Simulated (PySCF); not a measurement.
## C12H13FN4: NMR shielding calculation

System: C12H13FN4, SMILES CN(C)c1cc(C#N)c(N(C)C)c(C#N)c1F.
Method: GIAO KT3/pcSseg-1 NMR shielding, non-relativistic, gas phase (PySCF 2.14.0).

The geometry comes from this level: GFN2-xTB. Figures and captions count atoms from 1; the log counts them from 0 in places.

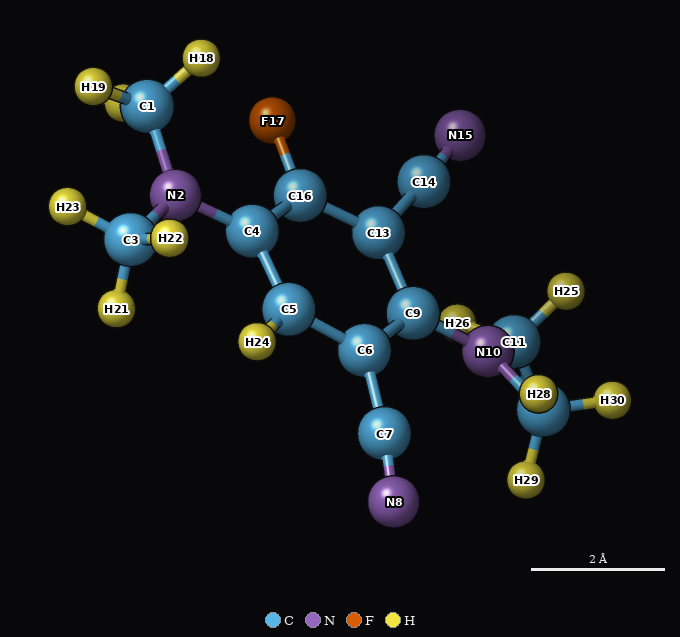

*The structure (ball-and-stick view, seen at a tilt; atoms are numbered from 1 in the order of the input).*

Bond lengths as drawn: C–C 1.39 to 1.42 Å, C–F 1.35 Å, C–H 1.08 to 1.10 Å and C–N 1.15 to 1.45 Å.

**Input file**
```
{"job": {"kind": "nmr", "xc": "KT3", "basis": "pcSseg-1", "pop": false}, "charge": 0, "multiplicity": 1}
C      3.780399    -0.947629     0.493297
N      2.909044    -0.242595    -0.420477
C      3.515646     0.581511    -1.436161
C      1.561356    -0.140733    -0.191734
C      0.761574     0.751890    -0.915587
C     -0.620825     0.845483    -0.762198
C     -1.255431     1.700184    -1.688864
N     -1.687889     2.376740    -2.510276
C     -1.319385     0.074280     0.193457
N     -2.665125     0.164461     0.375825
C     -3.461505    -0.946819     0.834267
C     -3.412325     1.349029     0.035569
C     -0.516503    -0.802497     0.962856
C     -1.024683    -1.533364     2.059710
N     -1.370175    -2.096972     2.997831
C      0.856980    -0.917021     0.740781
F      1.496334    -1.834813     1.503536
H      3.615164    -0.640275     1.528679
H      4.814339    -0.729883     0.238910
H      3.632687    -2.028096     0.424836
H      3.013939     0.437631    -2.395691
H      3.486247     1.646945    -1.177004
H      4.554795     0.287486    -1.557891
H      1.209276     1.395104    -1.653977
H     -3.689759    -0.874949     1.901617
H     -2.950278    -1.890031     0.650590
H     -4.400302    -0.956800     0.277278
H     -2.780029     2.232586     0.105456
H     -3.834092     1.297038    -0.973461
H     -4.230283     1.459245     0.749610
```

The first line tells a small driver script what to run in PySCF; the rest is the geometry in Å.

Run as:
```bash
OMP_NUM_THREADS=1 python <driver script> task.json out
```

**Log**
```
start: PBE on a coarse grid of 25098 points
cycle   1  E = -782.5574879187  dE =  2.531e+00  |g| = 8.522e-01  |ddm| = 5.788e+00
cycle   2  E = -781.8202559638  dE =  7.372e-01  |g| = 1.969e+00  |ddm| = 3.393e+00
cycle   3  E = -782.6374078376  dE = -8.172e-01  |g| = 6.128e-01  |ddm| = 2.700e+00
cycle   4  E = -782.7240168397  dE = -8.661e-02  |g| = 1.340e-01  |ddm| = 6.331e-01
cycle   5  E = -782.7254812837  dE = -1.464e-03  |g| = 9.777e-02  |ddm| = 2.452e-01
cycle   6  E = -782.7279807029  dE = -2.499e-03  |g| = 3.124e-02  |ddm| = 1.528e-01
cycle   7  E = -782.7282055729  dE = -2.249e-04  |g| = 1.308e-02  |ddm| = 5.146e-02
cycle   8  E = -782.7282384719  dE = -3.290e-05  |g| = 5.490e-03  |ddm| = 1.586e-02
final grid: 234460 points
cycle   9  E = -795.8477833620  dE = -3.563e-02  |g| = 2.003e-01  |ddm| = 6.546e-01
cycle  10  E = -795.8147621109  dE =  3.302e-02  |g| = 4.592e-01  |ddm| = 7.123e-01
cycle  11  E = -795.8517479289  dE = -3.699e-02  |g| = 1.018e-01  |ddm| = 5.656e-01
cycle  12  E = -795.8542019937  dE = -2.454e-03  |g| = 2.077e-02  |ddm| = 1.088e-01
cycle  13  E = -795.8542838502  dE = -8.186e-05  |g| = 6.874e-03  |ddm| = 2.925e-02
cycle  14  E = -795.8542950254  dE = -1.118e-05  |g| = 3.332e-03  |ddm| = 1.168e-02
cycle  15  E = -795.8542971409  dE = -2.115e-06  |g| = 1.076e-03  |ddm| = 5.159e-03
cycle  16  E = -795.8542982850  dE = -1.144e-06  |g| = 4.949e-04  |ddm| = 1.669e-03
cycle  17  E = -795.8542972538  dE =  1.031e-06  |g| = 2.185e-04  |ddm| = 5.769e-04
cycle  18  E = -795.8542965785  dE =  6.752e-07  |g| = 6.423e-05  |ddm| = 2.501e-04
converged SCF energy = -795.8542965785

GIAO shielding tensors (ppm)
atom      isotropic    diamagn.    paramagn.     s11        s22        s33       span
  0 C      139.802     242.260    -102.458    108.474    129.674    181.256     72.782
  1 N      201.680     335.380    -133.700    160.509    185.395    259.136     98.626
  2 C      141.204     244.893    -103.690    115.386    127.686    180.539     65.154
  3 C       62.538     264.966    -202.429     19.074     30.498    138.041    118.968
  4 C       67.395     257.968    -190.573    -10.844     56.657    156.372    167.216
  5 C       94.266     259.009    -164.743     26.985     97.337    158.475    131.490
  6 C       69.421     261.927    -192.506    -45.851    -26.658    280.771    326.621
  7 N      -33.089     344.680    -377.769   -181.341   -130.218    212.292    393.632
  8 C       44.667     251.079    -206.412      0.295      7.123    126.581    126.286
  9 N      186.240     333.916    -147.675    133.920    194.192    230.609     96.688
 10 C      139.869     245.768    -105.899    119.762    125.969    173.876     54.114
 11 C      140.468     245.523    -105.055    121.061    126.398    173.945     52.883
 12 C       97.576     263.974    -166.398     46.513     97.745    148.470    101.957
 13 C       75.355     259.815    -184.460    -31.334    -23.666    281.065    312.399
 14 N      -47.631     343.704    -391.335   -204.829   -140.208    202.144    406.973
 15 C       29.369     251.250    -221.882    -20.336     25.876     82.567    102.904
 16 F      273.936     475.074    -201.138    213.875    246.339    361.594    147.718
 17 H       28.097      29.864      -1.767     23.323     27.395     33.573     10.250
 18 H       29.216      27.891       1.325     24.449     28.311     34.889     10.441
 19 H       27.639      28.888      -1.249     22.659     26.665     33.592     10.934
 20 H       28.718      30.525      -1.807     24.734     26.584     34.836     10.101
 21 H       28.632      29.737      -1.106     25.187     25.679     35.029      9.842
 22 H       29.058      28.266       0.792     24.608     27.989     34.577      9.969
 23 H       25.394      37.062     -11.668     20.702     23.803     31.676     10.974
 24 H       27.882      28.580      -0.697     23.324     26.704     33.619     10.295
 25 H       28.209      30.937      -2.728     23.532     28.504     32.591      9.058
 26 H       28.842      27.429       1.413     24.279     27.327     34.920     10.641
 27 H       28.097      30.761      -2.664     23.527     28.063     32.702      9.175
 28 H       27.864      28.706      -0.842     23.218     26.751     33.623     10.406
 29 H       28.835      27.186       1.649     24.278     27.343     34.883     10.604
```

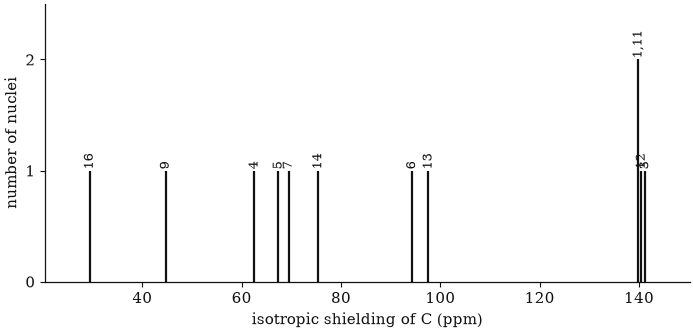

*Isotropic shieldings of the carbon nuclei in this fixed geometry, labelled by atom number; shielding grows to the right, so chemical shift grows to the left.*

The least shielded is C16 (29.4 ppm), the most shielded C3 (141.2 ppm).

**Results in brief**

```csv
quantity,value
outcome,converged
total energy,−795.854297 hartree
HOMO,−4.73 eV
LUMO,−2.48 eV
dipole moment,2.85 D
"isotropic shielding, C",29.4 to 141.2 ppm
"isotropic shielding, N",−47.6 to 201.7 ppm
"isotropic shielding, F",273.9 ppm
"isotropic shielding, H",25.4 to 29.2 ppm
hardware,"1 CPU thread, shared host"
wall time,38 s
peak memory,0.61 GiB
```

Hardware: one thread of Arm Neoverse V1. The machine was shared with other jobs.
